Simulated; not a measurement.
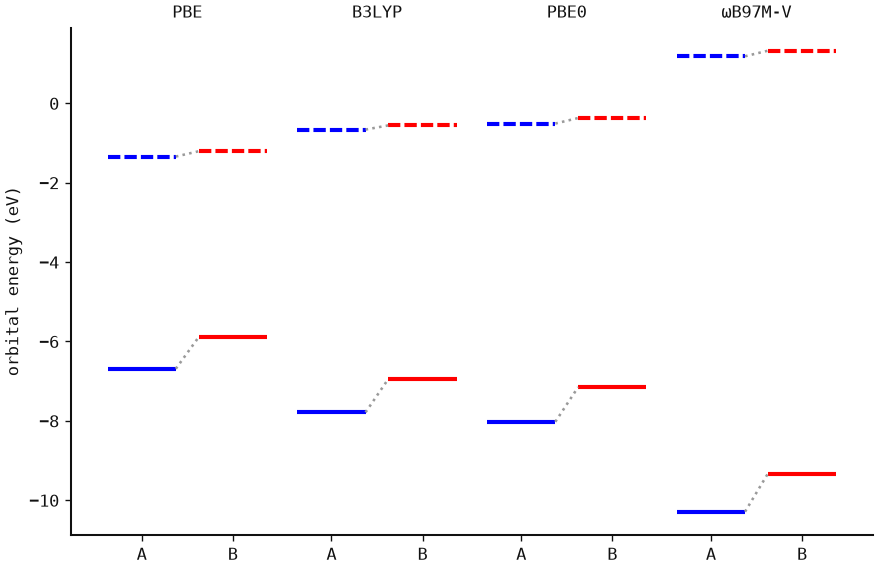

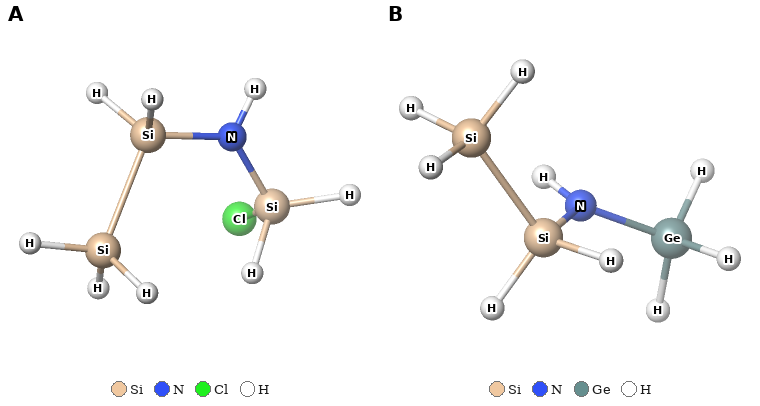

One change: A, Si₃NH₈Cl (SMILES [SiH3][SiH2]N[SiH2]Cl), becomes B, GeSi₂NH₉ (SMILES [SiH3][SiH2][NH][GeH3]). SiH₂Cl (bound through Si) on N is replaced by GeH₃. HOMO (solid) and LUMO (dashed) computed in def2-TZVPP at PBE0-D4/def2-TZVP geometries, both minima by their frequencies, gas phase. Empty levels above zero depend strongly on the basis.

What does the change do to HOMO and LUMO?

Answer. PBE: the HOMO rises by 0.79 eV, the LUMO rises by 0.13 eV, and the separation goes from 5.35 to 4.68 eV. B3LYP: the HOMO rises by 0.84 eV, the LUMO rises by 0.11 eV, and the separation goes from 7.12 to 6.39 eV. PBE0: the HOMO rises by 0.87 eV, the LUMO rises by 0.14 eV, and the separation goes from 7.51 to 6.78 eV. ωB97M-V: the HOMO rises by 0.96 eV, the LUMO rises by 0.14 eV, and the separation goes from 11.47 to 10.66 eV.

Do the functionals agree on the effect?

Answer. They agree on the direction for both levels; the HOMO shift lies between 0.79 and 0.96 eV and the LUMO shift between 0.11 and 0.14 eV, while the separations themselves differ by up to 6.1 eV between functionals.

Caveats: one conformer of each flexible molecule.
